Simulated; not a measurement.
**Geometry relaxation, with input and output: B32As31 (charge +3) (part 1 of 2)**

System: B32As31 (defect cell, 63 atoms in the cell, total charge +3).
Method: DFT, PBEsol, PAW, plane waves.

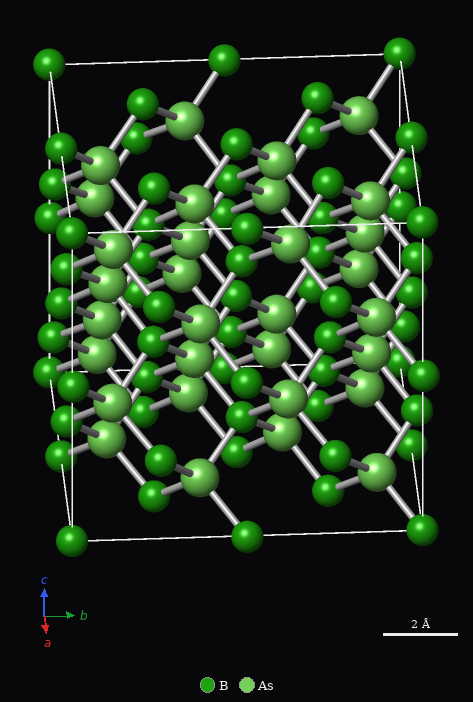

*The structure as given in the input (ball-and-stick view of the cell of the calculation, seen at an oblique angle).*

Input file
```yaml
crystal:
  lattice:
    - [9.535764, 0.000000, 0.000000]
    - [0.000000, 9.535764, 0.000000]
    - [0.000000, 0.000000, 9.535764]
  atoms:
    - { symbol: B, position: [0.998569, 0.999473, 0.999991] }
    - { symbol: B, position: [0.999704, 0.003122, 0.502123] }
    - { symbol: B, position: [0.999352, 0.499448, 0.996504] }
    - { symbol: B, position: [0.001671, 0.498098, 0.497628] }
    - { symbol: B, position: [0.498606, 0.001092, 0.001025] }
    - { symbol: B, position: [0.502131, 0.001094, 0.500023] }
    - { symbol: B, position: [0.498802, 0.501645, 0.997319] }
    - { symbol: B, position: [0.495360, 0.500003, 0.502767] }
    - { symbol: B, position: [0.251785, 0.250132, 0.001292] }
    - { symbol: B, position: [0.249467, 0.250018, 0.497775] }
    - { symbol: B, position: [0.246976, 0.749027, 0.000483] }
    - { symbol: B, position: [0.248785, 0.752081, 0.499611] }
    - { symbol: B, position: [0.749766, 0.249906, 0.999819] }
    - { symbol: B, position: [0.748879, 0.247641, 0.501641] }
    - { symbol: B, position: [0.748044, 0.746754, 0.999388] }
    - { symbol: B, position: [0.751977, 0.751494, 0.499755] }
    - { symbol: B, position: [0.246249, 0.995849, 0.249533] }
    - { symbol: B, position: [0.251161, 0.999411, 0.749106] }
    - { symbol: B, position: [0.248000, 0.501412, 0.249840] }
    - { symbol: B, position: [0.255435, 0.498935, 0.746577] }
    - { symbol: B, position: [0.747425, 0.000450, 0.250752] }
    - { symbol: B, position: [0.749917, 0.999725, 0.747055] }
    - { symbol: B, position: [0.750998, 0.500179, 0.249185] }
    - { symbol: B, position: [0.747409, 0.500156, 0.753474] }
    - { symbol: B, position: [0.002170, 0.252684, 0.253915] }
    - { symbol: B, position: [0.000307, 0.247734, 0.752517] }
    - { symbol: B, position: [0.998002, 0.750967, 0.249270] }
    - { symbol: B, position: [0.999347, 0.752786, 0.749942] }
    - { symbol: B, position: [0.502155, 0.245285, 0.252337] }
    - { symbol: B, position: [0.502830, 0.249302, 0.747028] }
    - { symbol: B, position: [0.502443, 0.749629, 0.254395] }
    - { symbol: B, position: [0.501739, 0.747070, 0.750558] }
    - { symbol: As, position: [0.123393, 0.128226, 0.122123] }
    - { symbol: As, position: [0.121906, 0.121611, 0.630112] }
    - { symbol: As, position: [0.126480, 0.626126, 0.124175] }
    - { symbol: As, position: [0.126194, 0.624607, 0.624517] }
    - { symbol: As, position: [0.626493, 0.122811, 0.123486] }
    - { symbol: As, position: [0.621783, 0.126238, 0.625608] }
    - { symbol: As, position: [0.624114, 0.624586, 0.126848] }
    - { symbol: As, position: [0.374504, 0.372151, 0.126228] }
    - { symbol: As, position: [0.375503, 0.377888, 0.621624] }
    - { symbol: As, position: [0.375161, 0.875983, 0.124500] }
    - { symbol: As, position: [0.374534, 0.876760, 0.627087] }
    - { symbol: As, position: [0.872464, 0.372915, 0.123164] }
    - { symbol: As, position: [0.877343, 0.374672, 0.625810] }
    - { symbol: As, position: [0.873929, 0.878224, 0.123623] }
    - { symbol: As, position: [0.874212, 0.876306, 0.627581] }
    - { symbol: As, position: [0.376784, 0.126081, 0.373436] }
    - { symbol: As, position: [0.373743, 0.121530, 0.873488] }
    - { symbol: As, position: [0.376239, 0.624464, 0.374044] }
    - { symbol: As, position: [0.378252, 0.624580, 0.873225] }
    - { symbol: As, position: [0.874221, 0.123628, 0.375388] }
    - { symbol: As, position: [0.875804, 0.125478, 0.875536] }
    - { symbol: As, position: [0.876789, 0.625157, 0.372817] }
    - { symbol: As, position: [0.878623, 0.631056, 0.876618] }
    - { symbol: As, position: [0.126672, 0.370058, 0.378789] }
    - { symbol: As, position: [0.124750, 0.378240, 0.872662] }
    - { symbol: As, position: [0.123882, 0.875725, 0.374447] }
    - { symbol: As, position: [0.125148, 0.875536, 0.872282] }
    - { symbol: As, position: [0.622987, 0.373819, 0.374178] }
    - { symbol: As, position: [0.624065, 0.374257, 0.876922] }
    - { symbol: As, position: [0.626267, 0.878652, 0.375591] }
    - { symbol: As, position: [0.630550, 0.875293, 0.872532] }
  symmetry: { detect: false }
kpoints:
  mp_grid: { grid: [1, 1, 1], shift: [0.25, 0.25, 0.25] }
hamiltonian:
  xc: pbesol
total_charge: 3
scf:
  occupations: { method: fermi_dirac, width: 0.01 }
relax:
  f_tol: 0.03
  max_steps: 80
  escape_saddle: false
  adjacent_minimum: "off"
output:
  forces: true
  eigenvalues: true
  populations: true
  charged_corrections: { epsilon: 9.8 }
  write_density: true
  write_potential: true
  elf: true
  volumetric_format: npy
```

Run on 8 threads of AMD EPYC, 18 GiB of memory available, shared host.

Launched with:
```bash
dft run in.yaml --threads 8 --pin off --max-ram 17100MiB --runs-dir r --events-out ev --progress --plain
```

Output
```
Pseudopotentials: kind: paw
Functional definition: PBEsol
  exchange = pbesol_x
  correlation = pbesol_c
Crystal: 63 atoms, lattice volume = 867.095 Å³
Basis set: ecut = 420 eV, 16879 PW (Γ), exchange–correlation on 128×128×128 points (8 copies of the dense FFT grid, shifted against one another)
Bands: 342, of which v1, the nominal top of the filled ones, is band 279 counted from 1 (278 counted from 0)
Symmetry: 1 space group operations
k-points: 1
Non-local potential: B, projectors of the file, l = 0: 2, l = 1: 2, l = 2: 1
Non-local potential: As, projectors of the file, l = 0: 2, l = 1: 2, l = 2: 3, l = 3: 1
PAW form: soft (Blöchl's): semilocal exchange-correlation on the pseudo side does not see the compensation charge
PAW frozen core: B, regenerated for the run's functional, and the local potential with it (the file was generated under x = pbe(κ = 0.804, μ = 0.2195149727645171), c = pbe(β = 0.06672455060314922))
PAW frozen core: As, regenerated for the run's functional, and the local potential with it (the file was generated under x = pbe(κ = 0.804, μ = 0.2195149727645171), c = pbe(β = 0.06672455060314922))
PAW one-centre angular grid: B, 110 points (default); XC on 64 Gauss nodes
PAW one-centre angular grid: As, 590 points (default); XC on 64 Gauss nodes
Initial density: superposition of atomic densities (neutral atoms scaled as one to the charged cell's electrons: chi_scale 0, normalization atom), corrected by the library's trained network
Initial wavefunctions: pseudopotential atomic-orbital guess
Functional: x = pbesol(κ = 0.804, μ = 0.12345679012345678), c = pbesol(β = 0.046)
SCF iter   1: F=—  HF=-154118.152719 eV  |F-HF|=—  |Δ(HF+E_count)|=         —  Δρ=1.95e-2  dr2=1.04e1  ethr=1.77e-3  ⟨swp⟩=6.0  Hψ=1308  notcnv=0
preconditioner: auto → Resta (q_TF=auto, 2.535 Å⁻¹)  ε∞=4.7  [insulator: Δε(μ)=0.038 eV  Ē_g=10.318 eV  σ=0.010 eV  W_gap=0.74  n_scr=250 (ndim 8)  ℏωp=19.9 eV  f_vac=0.000  D(μ)=46.63/eV (n_scr^D=460)  ε∞_Penn≈4.7]
SCF iter   2: F=—  HF=-154116.746066 eV  |F-HF|=—  |Δ(HF+E_count)|=    1.41e0  Δρ=9.02e-3  dr2=1.38e0  ethr=1.77e-3  ⟨swp⟩=2.0  Hψ=406  notcnv=0  defer=53
SCF iter   3: F=—  HF=-154116.339293 eV  |F-HF|=—  |Δ(HF+E_count)|=   4.07e-1  Δρ=3.35e-3  dr2=2.59e-1  ethr=2.48e-4  ⟨swp⟩=3.0  Hψ=373  notcnv=0  defer=53
SCF iter   4: F=—  HF=-154116.278766 eV  |F-HF|=—  |Δ(HF+E_count)|=   6.05e-2  Δρ=9.84e-4  dr2=3.08e-2  ethr=4.65e-5  ⟨swp⟩=3.0  Hψ=400  notcnv=0  defer=53
SCF iter   5: F=—  HF=-154116.272402 eV  |F-HF|=—  |Δ(HF+E_count)|=   6.36e-3  Δρ=3.09e-4  dr2=1.93e-3  ethr=5.52e-6  ⟨swp⟩=3.0  Hψ=683  notcnv=0  defer=53
SCF iter   6: F=—  HF=-154116.272272 eV  |F-HF|=—  |Δ(HF+E_count)|=   1.31e-4  Δρ=1.23e-4  dr2=4.34e-4  ethr=3.45e-7  ⟨swp⟩=2.0  Hψ=569  notcnv=0  defer=53
SCF iter   7: F=—  HF=-154116.272165 eV  |F-HF|=—  |Δ(HF+E_count)|=   1.07e-4  Δρ=4.02e-5  dr2=4.35e-5  ethr=7.77e-8  ⟨swp⟩=2.0  Hψ=548  notcnv=0  defer=53
SCF iter   8: F=-154116.272155 eV  HF=-154116.272157 eV  |F-HF|=2.43e-6  |Δ(HF+E_count)|=   7.92e-6  Δρ=1.38e-5  dr2=4.42e-6  ethr=4.03e-9  ⟨swp⟩=15.0  Hψ=3276  notcnv=0
SCF 1 converged in 8 iterations: F = -154116.272155 eV  dr2 = 4.42e-6
  greatest PAW one-centre occupation: 0.999 electrons in one spin orbital (limit 2), on the As atom at site 61 (counted from 0), in its partial waves of l = 2
relax step   1: F+E_penalty+E_count = -154116.27215465 eV  Δ(F+E_penalty+E_count) = +0.000e0 eV  max|allowed force component| = 1.121e0 eV/Å  Δτ_max = 0.0000 Å  (8 SCF iters, dr2 threshold 2.25e-5 eV, accepted)
Initial density: handed on by an earlier stage of this run
Initial wavefunctions: those handed on with the density
iter 1 solved again at ethr=5.16e-5 eV; its pass at ethr=3.10e-3 eV (dr2=2.88e-1 eV) is discarded
SCF iter   1: F=—  HF=-154117.168240 eV  |F-HF|=—  |Δ(HF+E_count)|=         —  Δρ=6.08e-3  dr2=2.90e-1  ethr=5.16e-5  ⟨swp⟩=1.0  Hψ=1013  notcnv=0  defer=53
preconditioner: auto → Resta (q_TF=auto, 2.535 Å⁻¹)  ε∞=4.7  [insulator: Δε(μ)=0.059 eV  Ē_g=10.301 eV  σ=0.010 eV  W_gap=0.90  n_scr=250 (ndim 8)  ℏωp=19.9 eV  f_vac=0.000  D(μ)=19.10/eV (n_scr^D=122)  ε∞_Penn≈4.7]
SCF iter   2: F=—  HF=-154117.113500 eV  |F-HF|=—  |Δ(HF+E_count)|=   5.47e-2  Δρ=3.07e-3  dr2=5.78e-2  ethr=5.16e-5  ⟨swp⟩=2.0  Hψ=378  notcnv=0  defer=53
SCF iter   3: F=—  HF=-154117.102552 eV  |F-HF|=—  |Δ(HF+E_count)|=   1.09e-2  Δρ=7.94e-4  dr2=7.27e-3  ethr=1.04e-5  ⟨swp⟩=3.0  Hψ=410  notcnv=0  defer=53
SCF iter   4: F=—  HF=-154117.101595 eV  |F-HF|=—  |Δ(HF+E_count)|=   9.58e-4  Δρ=2.03e-4  dr2=5.70e-4  ethr=1.30e-6  ⟨swp⟩=2.0  Hψ=392  notcnv=0  defer=53
SCF iter   5: F=—  HF=-154117.101569 eV  |F-HF|=—  |Δ(HF+E_count)|=   2.61e-5  Δρ=7.49e-5  dr2=8.56e-5  ethr=1.02e-7  ⟨swp⟩=2.0  Hψ=368  notcnv=0  defer=53
SCF iter   6: F=-154117.101565 eV  HF=-154117.101569 eV  |F-HF|=4.15e-6  |Δ(HF+E_count)|=   1.24e-7  Δρ=2.26e-5  dr2=8.86e-6  ethr=1.41e-8  ⟨swp⟩=15.0  Hψ=3021  notcnv=0
SCF 2 converged in 6 iterations: F = -154117.101565 eV  dr2 = 8.86e-6
relax step   2: F+E_penalty+E_count = -154117.10156462 eV  Δ(F+E_penalty+E_count) = -8.294e-1 eV  max|allowed force component| = 5.901e-1 eV/Å  Δτ_max = 0.0865 Å  (6 SCF iters, dr2 threshold 7.86e-5 eV, accepted)
SCF iter   1: F=—  HF=-154117.069899 eV  |F-HF|=—  |Δ(HF+E_count)|=         —  Δρ=4.80e-3  dr2=1.78e-1  ethr=2.61e-4  ⟨swp⟩=6.0  Hψ=627  notcnv=0  defer=53
preconditioner: auto → Resta (q_TF=auto, 2.535 Å⁻¹)  ε∞=4.7  [insulator: Δε(μ)=0.365 eV  Ē_g=10.320 eV  σ=0.010 eV  W_gap=1.00  n_scr=250 (ndim 8)  ℏωp=19.9 eV  f_vac=0.000  D(μ)=0.00/eV (n_scr^D=0)  ε∞_Penn≈4.7]
relax step   3: F+E_penalty+E_count = -154117.02273990 eV  Δ(F+E_penalty+E_count) = +7.882e-2 eV  max|allowed force component| = 6.689e-1 eV/Å  Δτ_max = 0.0790 Å  (6 SCF iters, dr2 threshold 2.18e-5 eV, rejected (line search))
preconditioner: auto → Resta (q_TF=auto, 2.535 Å⁻¹)  ε∞=4.7  [insulator: Δε(μ)=0.087 eV  Ē_g=10.317 eV  σ=0.010 eV  W_gap=0.97  n_scr=250 (ndim 8)  ℏωp=19.9 eV  f_vac=0.000  D(μ)=5.05/eV (n_scr^D=18)  ε∞_Penn≈4.7]
relax step   4: F+E_penalty+E_count = -154117.28388376 eV  Δ(F+E_penalty+E_count) = -1.823e-1 eV  max|allowed force component| = 2.261e-1 eV/Å  Δτ_max = 0.0385 Å  (8 SCF iters, accepted)
preconditioner: auto → Resta (q_TF=auto, 2.535 Å⁻¹)  ε∞=4.7  [insulator: Δε(μ)=0.380 eV  Ē_g=10.320 eV  σ=0.010 eV  W_gap=1.00  n_scr=250 (ndim 8)  ℏωp=19.9 eV  f_vac=0.000  D(μ)=0.00/eV (n_scr^D=0)  ε∞_Penn≈4.7]
relax step   5: F+E_penalty+E_count = -154117.10567573 eV  Δ(F+E_penalty+E_count) = +1.782e-1 eV  max|allowed force component| = 4.945e-1 eV/Å  Δτ_max = 0.0519 Å  (6 SCF iters, dr2 threshold 7.50e-6 eV, rejected (line search))
preconditioner: auto → Resta (q_TF=auto, 2.535 Å⁻¹)  ε∞=4.7  [insulator: Δε(μ)=0.128 eV  Ē_g=10.317 eV  σ=0.010 eV  W_gap=1.00  n_scr=250 (ndim 8)  ℏωp=19.9 eV  f_vac=0.000  D(μ)=0.65/eV (n_scr^D=0)  ε∞_Penn≈4.7]
relax step   6: F+E_penalty+E_count = -154117.30896127 eV  Δ(F+E_penalty+E_count) = -2.508e-2 eV  max|allowed force component| = 6.238e-2 eV/Å  Δτ_max = 0.0253 Å  (7 SCF iters, accepted)
preconditioner: auto → Resta (q_TF=auto, 2.535 Å⁻¹)  ε∞=4.7  [insulator: Δε(μ)=0.155 eV  Ē_g=10.315 eV  σ=0.010 eV  W_gap=1.00  n_scr=250 (ndim 8)  ℏωp=19.9 eV  f_vac=0.000  D(μ)=0.17/eV (n_scr^D=0)  ε∞_Penn≈4.7]
relax step   7: F+E_penalty+E_count = -154117.31220464 eV  Δ(F+E_penalty+E_count) = -3.243e-3 eV  max|allowed force component| = 3.938e-2 eV/Å  Δτ_max = 0.0195 Å  (6 SCF iters, accepted)
preconditioner: auto → Resta (q_TF=auto, 2.535 Å⁻¹)  ε∞=4.7  [insulator: Δε(μ)=0.157 eV  Ē_g=10.317 eV  σ=0.010 eV  W_gap=1.00  n_scr=250 (ndim 8)  ℏωp=19.9 eV  f_vac=0.000  D(μ)=0.16/eV (n_scr^D=0)  ε∞_Penn≈4.7]
relax step   8: F+E_penalty+E_count = -154117.31388783 eV  Δ(F+E_penalty+E_count) = -1.683e-3 eV  max|allowed force component| = 3.501e-2 eV/Å  Δτ_max = 0.0179 Å  (7 SCF iters, accepted)
preconditioner: auto → Resta (q_TF=auto, 2.535 Å⁻¹)  ε∞=4.7  [insulator: Δε(μ)=0.145 eV  Ē_g=10.318 eV  σ=0.010 eV  W_gap=1.00  n_scr=250 (ndim 8)  ℏωp=19.9 eV  f_vac=0.000  D(μ)=0.28/eV (n_scr^D=0)  ε∞_Penn≈4.7]
relax step   9: F+E_penalty+E_count = -154117.30830854 eV  Δ(F+E_penalty+E_count) = +5.579e-3 eV  max|allowed force component| = 1.278e-1 eV/Å  Δτ_max = 0.0527 Å  (8 SCF iters, rejected (line search))
preconditioner: auto → Resta (q_TF=auto, 2.535 Å⁻¹)  ε∞=4.7  [insulator: Δε(μ)=0.163 eV  Ē_g=10.317 eV  σ=0.010 eV  W_gap=1.00  n_scr=250 (ndim 8)  ℏωp=19.9 eV  f_vac=0.000  D(μ)=0.12/eV (n_scr^D=0)  ε∞_Penn≈4.7]
  greatest PAW one-centre occupation: 0.999 electrons in one spin orbital (limit 2), on the As atom at site 53 (counted from 0), in its partial waves of l = 2
relax step  10: F+E_penalty+E_count = -154117.31609251 eV  Δ(F+E_penalty+E_count) = -2.205e-3 eV  max|allowed force component| = 3.204e-2 eV/Å  Δτ_max = 0.0257 Å  (7 SCF iters, accepted)
SCF iter   1: F=—  HF=-154117.307141 eV  |F-HF|=—  |Δ(HF+E_count)|=         —  Δρ=2.26e-3  dr2=5.43e-2  ethr=3.66e-5  ⟨swp⟩=4.0  Hψ=548  notcnv=0  defer=53
preconditioner: auto → Resta (q_TF=auto, 2.535 Å⁻¹)  ε∞=4.7  [insulator: Δε(μ)=0.152 eV  Ē_g=10.317 eV  σ=0.010 eV  W_gap=1.00  n_scr=250 (ndim 8)  ℏωp=19.9 eV  f_vac=0.000  D(μ)=0.20/eV (n_scr^D=0)  ε∞_Penn≈4.7]
SCF iter   2: F=—  HF=-154117.296735 eV  |F-HF|=—  |Δ(HF+E_count)|=   1.04e-2  Δρ=9.98e-4  dr2=6.26e-3  ethr=9.74e-6  ⟨swp⟩=3.0  Hψ=404  notcnv=0  defer=53
SCF iter   3: F=—  HF=-154117.295313 eV  |F-HF|=—  |Δ(HF+E_count)|=   1.42e-3  Δρ=3.27e-4  dr2=7.39e-4  ethr=1.12e-6  ⟨swp⟩=2.0  Hψ=384  notcnv=0  defer=53
SCF iter   4: F=—  HF=-154117.295218 eV  |F-HF|=—  |Δ(HF+E_count)|=   9.47e-5  Δρ=7.00e-5  dr2=4.51e-5  ethr=1.33e-7  ⟨swp⟩=2.0  Hψ=394  notcnv=0  defer=53
SCF iter   5: F=—  HF=-154117.296152 eV  |F-HF|=—  |Δ(HF+E_count)|=   9.34e-4  Δρ=2.22e-5  dr2=5.36e-6  ethr=8.08e-9  ⟨swp⟩=2.0  Hψ=382  notcnv=0  defer=53
SCF iter   6: F=—  HF=-154117.296152 eV  |F-HF|=—  |Δ(HF+E_count)|=   1.67e-7  Δρ=5.82e-6  dr2=6.04e-7  ethr=9.61e-10  ⟨swp⟩=2.0  Hψ=394  notcnv=0  defer=53
SCF iter   7: F=—  HF=-154117.296152 eV  |F-HF|=—  |Δ(HF+E_count)|=   9.34e-9  Δρ=2.59e-6  dr2=1.07e-7  ethr=1.79e-11  ⟨swp⟩=13.0  Hψ=2603  notcnv=0
SCF iter   8: F=-154117.296152 eV  HF=-154117.296152 eV  |F-HF|=4.54e-9  |Δ(HF+E_count)|=   1.27e-8  Δρ=8.11e-7  dr2=1.03e-8  ethr=1.79e-11  ⟨swp⟩=7.0  Hψ=1659  notcnv=0
SCF 11 converged in 8 iterations: F = -154117.296152 eV  dr2 = 1.03e-8
  greatest PAW one-centre occupation: 0.999 electrons in one spin orbital (limit 2), on the As atom at site 50 (counted from 0), in its partial waves of l = 2
relax step  11: F+E_penalty+E_count = -154117.29615204 eV  Δ(F+E_penalty+E_count) = +1.994e-2 eV  max|allowed force component| = 1.956e-1 eV/Å  Δτ_max = 0.0375 Å  (8 SCF iters, rejected (line search))
SCF iter   1: F=—  HF=-154117.322507 eV  |F-HF|=—  |Δ(HF+E_count)|=         —  Δρ=1.73e-3  dr2=3.04e-2  ethr=6.89e-5  ⟨swp⟩=3.0  Hψ=545  notcnv=0  defer=53
preconditioner: auto → Resta (q_TF=auto, 2.535 Å⁻¹)  ε∞=4.7  [insulator: Δε(μ)=0.161 eV  Ē_g=10.318 eV  σ=0.010 eV  W_gap=1.00  n_scr=250 (ndim 8)  ℏωp=19.9 eV  f_vac=0.000  D(μ)=0.13/eV (n_scr^D=0)  ε∞_Penn≈4.7]
SCF iter   2: F=—  HF=-154117.316841 eV  |F-HF|=—  |Δ(HF+E_count)|=   5.67e-3  Δρ=7.97e-4  dr2=3.79e-3  ethr=5.44e-6  ⟨swp⟩=2.0  Hψ=403  notcnv=0  defer=53
SCF iter   3: F=—  HF=-154117.316009 eV  |F-HF|=—  |Δ(HF+E_count)|=   8.31e-4  Δρ=2.64e-4  dr2=4.83e-4  ethr=6.80e-7  ⟨swp⟩=2.0  Hψ=384  notcnv=0  defer=53
SCF iter   4: F=—  HF=-154117.315943 eV  |F-HF|=—  |Δ(HF+E_count)|=   6.60e-5  Δρ=5.48e-5  dr2=2.98e-5  ethr=8.66e-8  ⟨swp⟩=2.0  Hψ=394  notcnv=0  defer=53
SCF iter   5: F=—  HF=-154117.316896 eV  |F-HF|=—  |Δ(HF+E_count)|=   9.52e-4  Δρ=1.90e-5  dr2=4.94e-6  ethr=5.34e-9  ⟨swp⟩=2.0  Hψ=382  notcnv=0  defer=53
SCF iter   6: F=—  HF=-154117.316896 eV  |F-HF|=—  |Δ(HF+E_count)|=   3.75e-8  Δρ=6.52e-6  dr2=9.62e-7  ethr=8.85e-10  ⟨swp⟩=2.0  Hψ=382  notcnv=0  defer=53
SCF iter   7: F=-154117.316896 eV  HF=-154117.316896 eV  |F-HF|=4.07e-9  |Δ(HF+E_count)|=   6.31e-8  Δρ=2.34e-6  dr2=5.93e-8  ethr=1.79e-11  ⟨swp⟩=12.0  Hψ=2258  notcnv=0
SCF 12 converged in 7 iterations: F = -154117.316896 eV  dr2 = 5.93e-8
relax step  12: F+E_penalty+E_count = -154117.31689564 eV  Δ(F+E_penalty+E_count) = -8.031e-4 eV  max|allowed force component| = 1.677e-2 eV/Å  Δτ_max = 0.0109 Å  (7 SCF iters, accepted)
```

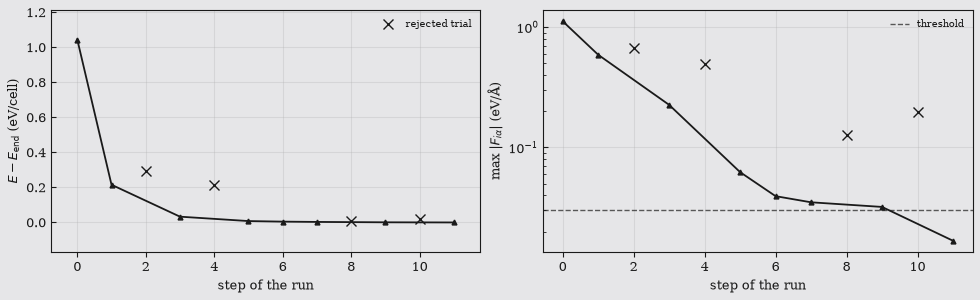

*Progress of the relaxation, step by step (the first geometry is step 0 here and step 1 in the log).*
